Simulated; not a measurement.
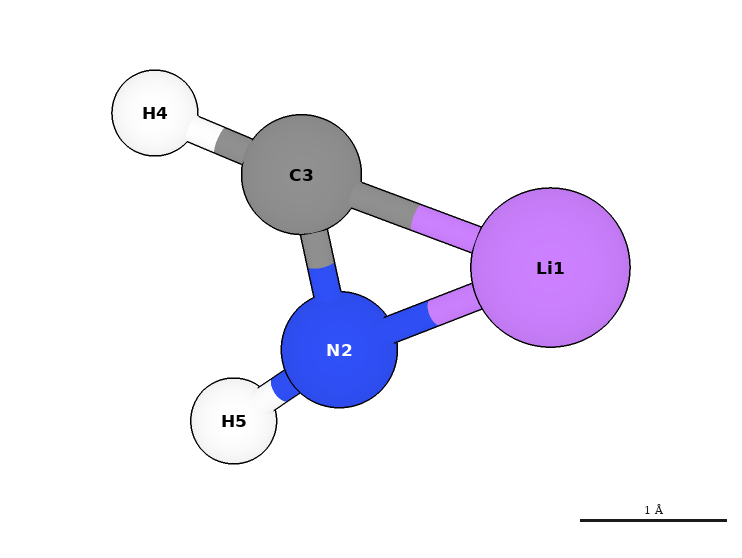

The view is orthographic, and the bar gives the scale. The geometry was computed by an optimisation with PBE-D4/def2-SVP. No frequency run is at hand to confirm it as a minimum.

Write Cartesian coordinates in Å in the frame of the picture: x to the right, y up, z towards the viewer, origin at the mean of the atomic positions.

```xyz
5
CH2LiN
Li   1.61  -0.02   0.73
N    0.16  -0.58  -0.20
C   -0.10   0.62   0.24
H   -1.11   1.05  -0.02
H   -0.57  -1.07  -0.76
```

The run behind this (5 atoms in its input) took 12 s of wall time on 2 threads of Arm Neoverse V1. The host was shared, so the time is rough. The program was a development build.
